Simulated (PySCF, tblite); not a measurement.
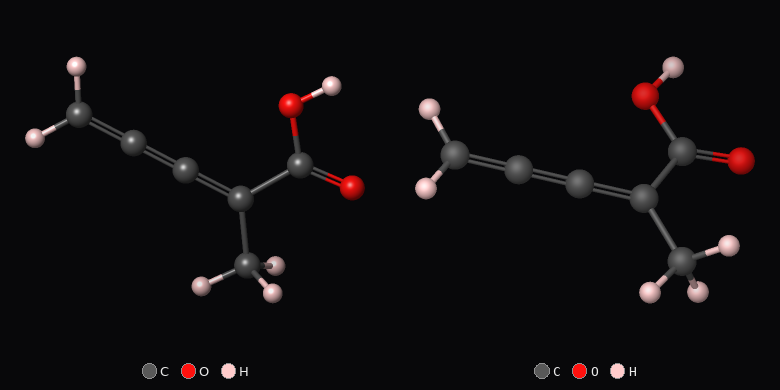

The same structure drawn twice, from different directions.

Computed geometry: GFN2-xTB optimisation. A GFN2-xTB frequency run at this geometry shows a minimum.

> Give the formula.

C₆H₆O₂, 14 atoms: 6 carbon, 6 hydrogen and 2 oxygen.

> Describe its rings.

It has no ring.

> Name functional groups in it.

Among them: carboxylic acid.

More results for the same structure follow; atom numbers are the same in all pictures, views and colours differ.

Shape

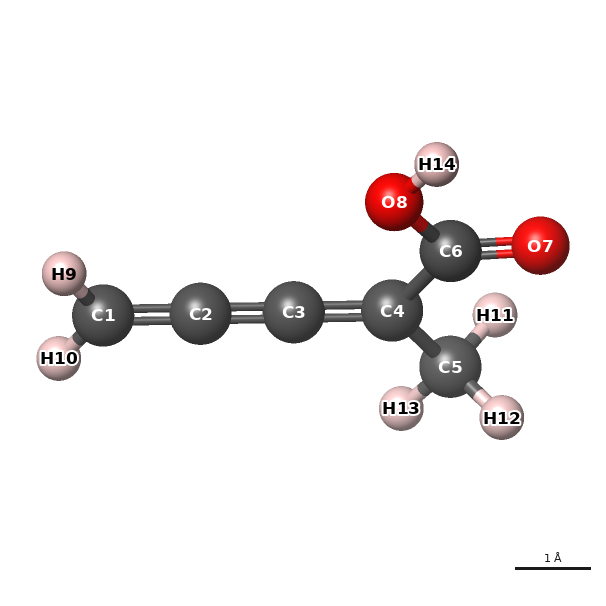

A GFN2-xTB frequency run at this geometry shows a minimum.

> What is the geometry at O8?

O8 has 2 neighbours (C6 at 1.35, H14 at 0.97 Å); the arrangement is bent.

> How are the neighbours of atom 4 arranged?

C4 has 3 neighbours (C3 at 1.32, C5 at 1.50, C6 at 1.47 Å); the arrangement is trigonal planar.

> How are the neighbours of atom 5 arranged?

C5 has 4 neighbours (C4 at 1.50, H11 at 1.09, H12 at 1.09, H13 at 1.09 Å); the arrangement is tetrahedral.

> Describe the coordination of atom 1.

C1 has 3 neighbours (C2 at 1.31, H9 at 1.08, H10 at 1.08 Å); the arrangement is trigonal planar.

> What is the dihedral angle C3–C4–C6–O8?

0° in size, that is syn (eclipsed).

Excitation

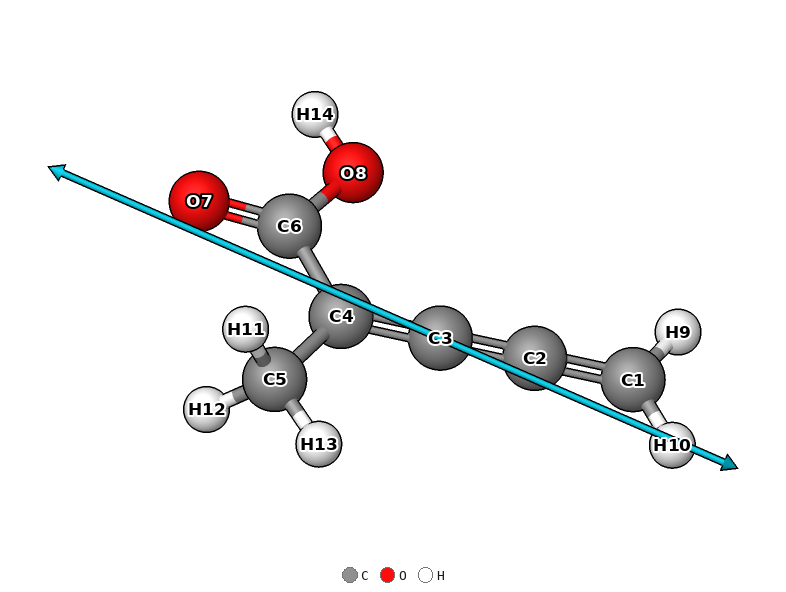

The double arrow shows the direction of the transition dipole to excited singlet state 7 (its length means nothing). A GFN2-xTB frequency run at this geometry shows a minimum. Properties computed with TDDFT CAM-B3LYP/def2-SVPD, vertical, gas phase, core orbitals frozen in the response (PySCF 2.14.0).

> How is the transition polarised?

Close to the long direction C1···O7.

> Where does the transition lie, and how strong is it?

7.21 eV (172 nm), oscillator strength 0.069, mainly HOMO−1 → LUMO+1 (weight 0.78); transition dipole 1.59 D.

Quadrupole coupling

A GFN2-xTB frequency run at this geometry shows a minimum. Electric field gradients from the ground-state density, PBE0/pcSseg-1 (PySCF 2.14.0), non-relativistic apart from any core potentials.

Give the largest field-gradient component, the quadrupole coupling constant and the asymmetry for 17O at O7 (Q = −25.6 mb), 17O at O8 (Q = −25.6 mb), 2H at H9 (Q = 2.86 mb), 2H at H10 (Q = 2.86 mb), 2H at H11 (Q = 2.86 mb), 2H at H13 (Q = 2.86 mb).

```tsv
atom	V_zz (a.u.)	e²qQ/h (MHz)	η
O7	−1.591	9.57	0.13
O8	1.667	−10.03	0.50
H9	0.334	0.224	0.04
H10	0.333	0.224	0.05
H11	0.309	0.208	0.04
H13	0.314	0.211	0.03
```

NMR shielding

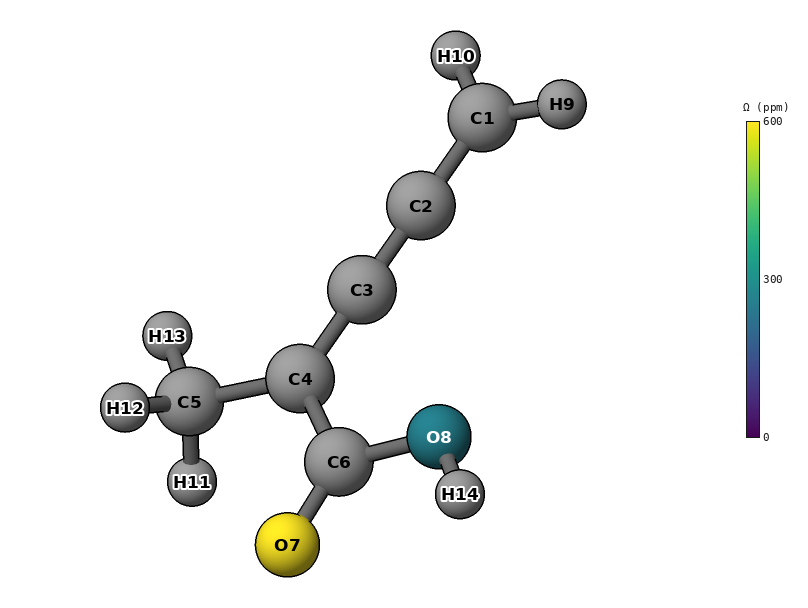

The O atoms are coloured by the span of their shielding tensor. A GFN2-xTB frequency run at this geometry shows a minimum. Properties computed with GIAO PBE0/pcSseg-1 NMR shielding, non-relativistic, gas phase (PySCF 2.14.0). Principal shieldings σ11 ≤ σ22 ≤ σ33, span Ω = σ33 − σ11, skew κ = 3(σiso − σ22)/Ω.

> Which O atom has the most anisotropic shielding?

O7, with a span of 600 ppm.

Give the shielding tensors of the O atoms.

| atom | σ11 | σ22 | σ33 | σiso | Ω | κ |
| --- | --- | --- | --- | --- | --- | --- |
| O7 | −320.9 | −240.2 | 279.1 | −94.0 | 600.0 | 0.73 |
| O8 | −12.3 | 148.9 | 249.9 | 128.8 | 262.2 | −0.23 |

Shieldings and span in ppm.

Wall-clock times with 14 atoms in the input, where recorded: PBE0/pcSseg-1 NMR shielding, 34 s; TDDFT CAM-B3LYP/def2-SVPD, 75 s. They ran on one thread (processor not recorded). Each time covers all that its run computed.
